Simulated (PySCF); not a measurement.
**GaICl2 (SMILES [Cl][Ga]([Cl])[I]): levels of theory compared**

We compute a comparison of 3 runs (HF/def2-SVP, PBE0/def2-SVPD, MP2/def2-SVPD) of GaICl2. 

The calculation is run with PySCF 2.14.0.

### Step 1. The molecule

GaICl2 has 4 atoms, charge 0, and is taken as a singlet. SMILES: `[Cl][Ga]([Cl])[I]`. The coordinates come from a PBE0-D4/def2-TZVP relaxation.

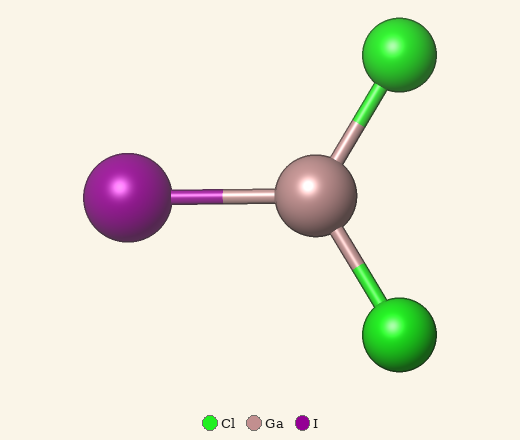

Viewed from a chosen angle; chlorine green, gallium pink, iodine purple.

### Step 2. Energy and forces at HF/def2-SVP (core potential) (run 1)

The input, job.py:

```python
from pyscf import gto, scf

mol = gto.Mole()
mol.atom = '''
Cl   1.465100   0.324600   1.551500
Ga   0.045900  -0.065400   0.026000
Cl  -0.333200  -2.085900  -0.490900
I   -1.122400   1.766200  -1.106900
'''
mol.verbose = 3
mol.max_memory = 1860
mol.ecp = {'I': 'def2-svp'}
mol.basis = 'def2-svp'
mol.build()

hf = scf.RHF(mol)
hf.conv_tol = 1e-10
hf.kernel()
if not hf.converged:
    hf = hf.newton().run(hf.mo_coeff, hf.mo_occ)

e_tot = hf.e_tot
print(f'total energy: {e_tot:.8f} hartree')
grad = hf.nuc_grad_method().kernel()
dip = hf.dip_moment()
pop, q = hf.mulliken_pop()
```

Command:

```console
$ OMP_NUM_THREADS=1 python job.py
```

Log:

```text
converged SCF energy = -3138.54510732824
total energy: -3138.54510733 hartree
[... 7 lines left out ...]
Dipole moment(X, Y, Z, Debye): -0.36222,  0.56763, -0.35128
[... 99 lines left out ...]
charge of    3I =     -0.23349
```

Wall time 24 s (1 thread of Intel Xeon at 2.70GHz, shared host); peak memory 0.19 GiB.

### Step 3. Energy and forces at PBE0/def2-SVPD (core potential) (run 2)

The input, input.xyz:

```xyz
4

Cl     1.465100     0.324600     1.551500
Ga     0.045900    -0.065400     0.026000
Cl    -0.333200    -2.085900    -0.490900
I     -1.122400     1.766200    -1.106900
```

The input, run.py:

```python
import pyscf.grad
from pyscf import gto, dft

molecule = gto.M(
    atom='input.xyz',
    max_memory=1860,
    charge=0,
    basis='def2-svpd',
    verbose=4,
    ecp={'I': 'def2-svp'},
)

mf = dft.RKS(molecule)
mf.xc = 'pbe0'
mf.conv_tol = 1e-10
mf.grids.level = 5
mf.kernel()
if not mf.converged:
    mf = mf.newton().run(mf.mo_coeff, mf.mo_occ)

e_tot = mf.e_tot
print('E(%s) = %.9f' % ('PBE0', e_tot))
grad = mf.Gradients().kernel()
mf.analyze()
```

Command:

```console
$ OMP_NUM_THREADS=1 python run.py
```

Log:

```text
PySCF version 2.14.0

[... 95 lines left out ...]
Two-electron Coulomb Energy =         2065.032674783320090
[... 17 lines left out ...]
MO #15  energy= -7.2867296613102   occ= 2
[... 15 lines left out ...]
MO #31  energy= -0.943168491579779 occ= 2
[... 15 lines left out ...]
MO #47  energy= -0.0666292994715366 occ= 0
[... 15 lines left out ...]
MO #63  energy= 0.127830175543718  occ= 0
[... 15 lines left out ...]
MO #79  energy= 0.296338885413227  occ= 0
[... 15 lines left out ...]
MO #95  energy= 0.640678142377444  occ= 0
[... 15 lines left out ...]
MO #111 energy= 1.06410434779548   occ= 0
[... 15 lines left out ...]
MO #127 energy= 56.3192804442559   occ= 0
[... 134 lines left out ...]
Dipole moment(X, Y, Z, Debye): -0.53599,  0.84009, -0.51977
```

It took 93 s on 1 thread of Intel Xeon at 2.70GHz, shared host; peak memory 1.3 GiB.

### Step 4. Energy and gradient at MP2/def2-SVPD (core potential) (run 3)

The input, run.py:

```python
from pyscf import gto, scf, mp

molecule = gto.Mole()
molecule.atom = '''
Cl     2.768638     0.613405     2.931910
Ga     0.086738    -0.123588     0.049133
Cl    -0.629657    -3.941780    -0.927667
I     -2.121029     3.337634    -2.091738
'''
molecule.max_memory = 1860
molecule.spin = 0
molecule.ecp = {'I': 'def2-svp'}
molecule.verbose = 4
molecule.basis = 'def2-svpd'
molecule.unit = 'bohr'
molecule.build()

hf = scf.RHF(molecule)
hf.conv_tol = 1e-10
hf.kernel()
if not hf.converged:
    hf = hf.newton().run(hf.mo_coeff, hf.mo_occ)

pt = mp.MP2(hf, frozen=23).run()
etot = pt.e_tot
print(f'total energy: {etot:.8f} hartree')
grad = pt.nuc_grad_method().kernel()
hf.analyze()
```

Command:

```console
$ OMP_NUM_THREADS=1 python run.py
```

Log:

```text
PySCF version 2.14.0

[... 84 lines left out ...]
Two-electron Coulomb Energy =         2065.347554630352533
[... 17 lines left out ...]
MO #15  energy= -8.04848408821437  occ= 2
[... 15 lines left out ...]
MO #31  energy= -1.30535818458734  occ= 2
[... 15 lines left out ...]
MO #47  energy= 0.0439672127638095 occ= 0
[... 15 lines left out ...]
MO #63  energy= 0.205742505280049  occ= 0
[... 15 lines left out ...]
MO #79  energy= 0.406309693814947  occ= 0
[... 15 lines left out ...]
MO #95  energy= 0.815619012790808  occ= 0
[... 15 lines left out ...]
MO #111 energy= 1.3087893053949    occ= 0
[... 15 lines left out ...]
MO #127 energy= 56.9127147883876   occ= 0
[... 134 lines left out ...]
Dipole moment(X, Y, Z, Debye): -0.47241,  0.74038, -0.45812
```

Run time: 91 s. Hardware: 1 thread of Intel Xeon at 2.70GHz, shared host; peak memory 2.1 GiB.

### Step 5. The series

| run | level | integration grid | frozen core orbitals | energy (Eh) | dipole moment (D) of the reference | HOMO energy (eV) | LUMO energy (eV) | wall time |
| --- | --- | --- | --- | --- | --- | --- | --- | --- |
| 1 | HF/def2-SVP (core potential) | – | – | -3138.545107 | 0.76 | -10.78 | 1.36 | 24 s |
| 2 | PBE0/def2-SVPD (core potential) | 5 | – | -3142.060633 | 1.12 | -8.32 | -2.37 | 93 s |
| 3 | MP2/def2-SVPD (core potential) | – | 23 | -3139.173884 | 0.99 | -10.85 | 0.60 | 91 s |

### Step 6. Results

| quantity | value |
| --- | --- |
| run 3: total energy | -3139.17388 Eh |
| run 3: dipole moment (Hartree–Fock density) | 0.99 D |
| run 3: HOMO energy (Hartree–Fock orbitals) | -10.85 eV |
| run 3: LUMO energy (Hartree–Fock orbitals) | 0.60 eV |
| run 3: HOMO–LUMO gap (Hartree–Fock orbitals) | 11.45 eV |
| run 3: correlation energy (23 core orbitals frozen) | -615.3 mEh |
| run 3: largest force on an atom | 0.394 eV/Å |

All runs together took 3.5 min, the longest 93 s.
